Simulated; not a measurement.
# Ta₂N: zone-centre modes as displacements

A single layer of Ta₂N with a hexagonal cell, 2.3 Å from its lowest to its highest nuclei, with a = 3.068 Å in the plane. The arrows show how the atoms move in two of the vibrations at the zone centre; half a period later all arrows turn round. Modes computed with PBEsol by linear response (a plane-wave cutoff of 420 eV and 18 × 18 × 1 k-points).

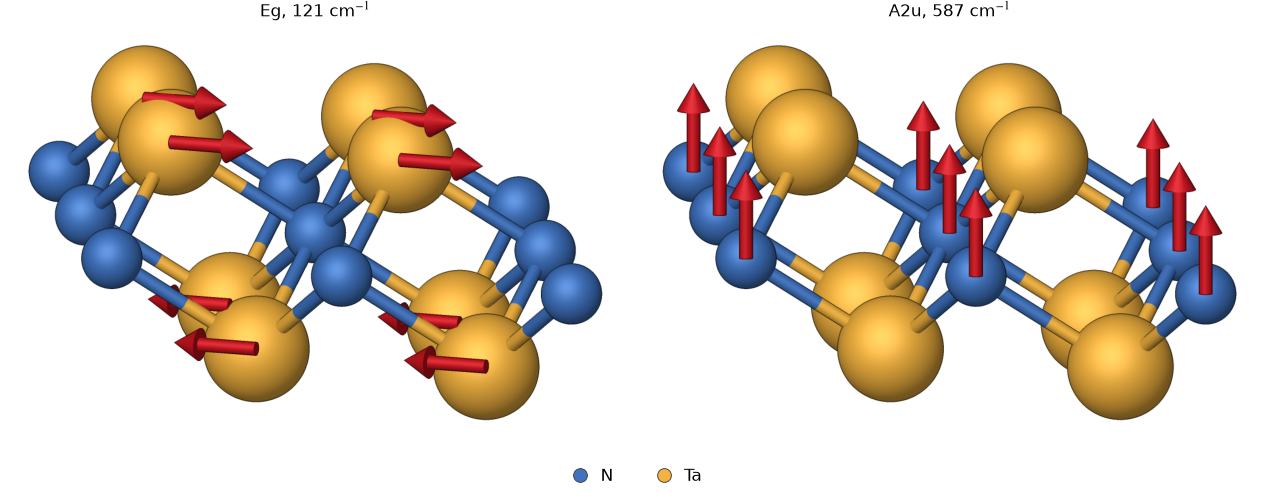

- The Eg mode at 121 cm⁻¹ is twofold, so the motion can also point elsewhere; in it only Ta atoms move.
- The A2u mode at 587 cm⁻¹: N has 96 % of the kinetic energy.

Measured cost: 84 s on 4 threads of Arm Neoverse V2, shared host (DFPT phonons, PBEsol, Ta2N, 3 atoms, k-mesh 18×18×1, cutoff 420 eV).
